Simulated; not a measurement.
# alpha-Al2Se3 ferroelectric layer 4 layers, AB: dipole of the cell against applied field, fitted and tested on a withheld row

System: alpha-Al2Se3 ferroelectric layer 4 layers, AB, 12 Se and 8 Al in the cell. Cell as run: a = 3.738, b = 3.738, c = 52.445 Å, angles 90.0, 90.0, 120.0°, 20 atoms. From the study “4-layer alpha-Al2Se3 ferroelectric layer (AB) in a perpendicular field”.

Method: plane-wave DFT, PBE-D3(BJ), built-in PAW; response to a field along the normal, atoms held. The program's warnings: vacuum below Fermi and xc potential rough in thin density. There is no gap over 0.03 eV, with or without the field. Spin-orbit coupling is left out.

Computed values, one withheld:

| applied field (V/Å) | dipole of the cell (e·Å) |
| --- | --- |
| -0.1 | -0.4705 |
| 0 | -0.2266 |
| 0.1 | 0.0173 |
| 0.2 | ? |
| 0.3 | 0.5056 |

What dipole of the cell should the row at applied field = 0.2 V/Å hold? Fit a suitable law to the other rows.

**Law.** In a weak field the induced dipole is proportional to the field, so the points should lie on a straight line whose intercept is the permanent dipole. In symbols, p = c0 + c1 F, with dipole of the cell in e·Å.

**Fit.** Least squares on 4 rows: the means are 0.075 for F and -0.04355 for the value; the sums about the means are Sxx = 0.0875 and Sxy = 0.213525. So c1 = Sxy/Sxx = 2.44029 and c0 = -0.04355 − c1 × 0.075 = -0.226571.

| applied field (V/Å) | computed | fit | computed − fit |
| --- | --- | --- | --- |
| -0.1 | -0.4705 | -0.47060 | 0.00010 |
| 0 | -0.2266 | -0.22657 | -0.00003 |
| 0.1 | 0.0173 | 0.01746 | -0.00016 |
| 0.3 | 0.5056 | 0.50552 | 0.00008 |

The slope, 2.44 e Å²/V, is the response of the cell; times 14.40 eV Å it is a polarisability volume α of 35.1 Å³. Over the cell's area of 12.1 Å², 4πα/A = 36.5 Å, which in a slab model is d (1 − 1/ε).

**Prediction.** At applied field = 0.2 V/Å the law predicts 0.26149 e·Å. The computed value is 0.2614 e·Å, 0.00009 below the prediction (under 0.1 % of it). The row lies between fitted rows, so this is an interpolation. The miss is about equal to the rms residual of the fit, 0.00010.

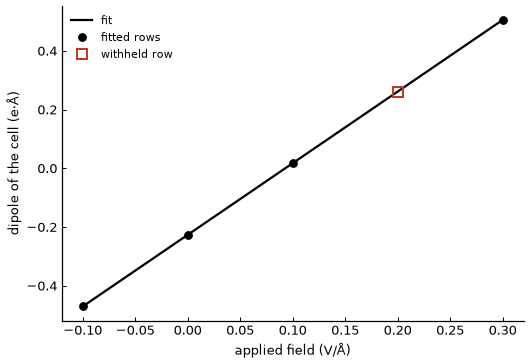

The rows, the fitted law and the withheld row.

Measured cost of this study's runs, whether or not they are used above (PBE-D3(BJ), Al2Se3, 20 atoms, k-mesh 12×12×1, cutoff 420 eV), all on 4 threads of Arm Neoverse V1, shared host:

| run | runs | wall time |
| --- | --- | --- |
| SCF, bands and DOS | 1 | 4.4 min |
| SCF and bands | 4 | 3.9 to 4.2 min each |

[Hosts, paths, dates, database ids (printed as entryN), source tags and the programs' standing remarks are cut or masked in the printed files.]

[Maps of the electrostatic potential energy from the program leave out the sawtooth potential of an applied field or a dipole correction, so their vacuum need not be flat; planar profiles and work functions include it.]
